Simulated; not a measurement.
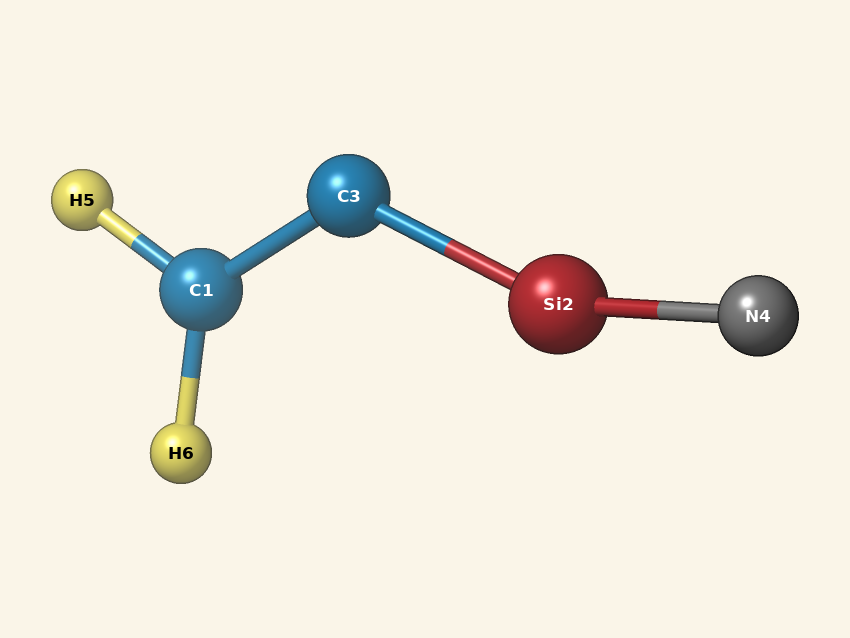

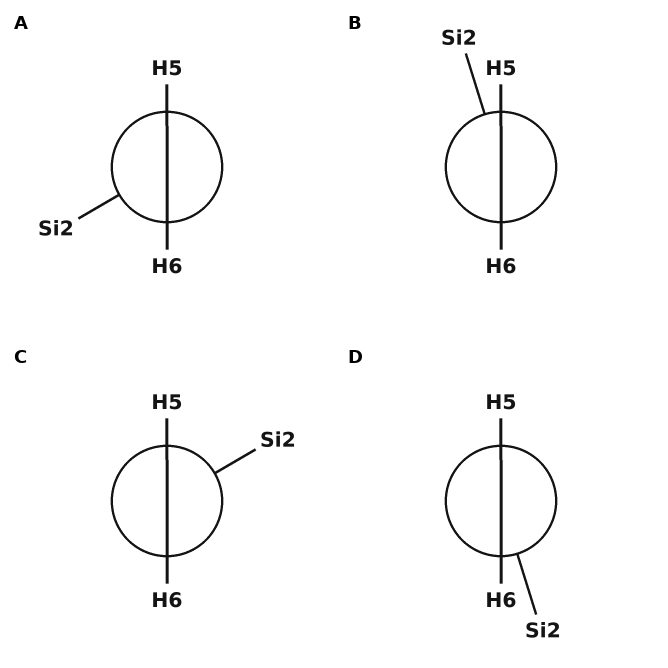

Atoms fade into the background with distance from the viewer. Bonds that would overlap in a projection are set slightly apart. Charge −1, singlet. The geometry was computed by an optimisation with PBE-D4/def2-SVPD. No frequency run is at hand to confirm it as a minimum.

Which Newman projection shows the view along C1–C3, with C1 in front?

Answer. D. The torsion angle H5–C1–C3–Si2 is 180°, antiperiplanar (anti).

The calculation behind this (6 atoms in its input) took 37 s of wall time on 2 threads of Intel Xeon 6975P-C. The host was shared, and the program was a development build.
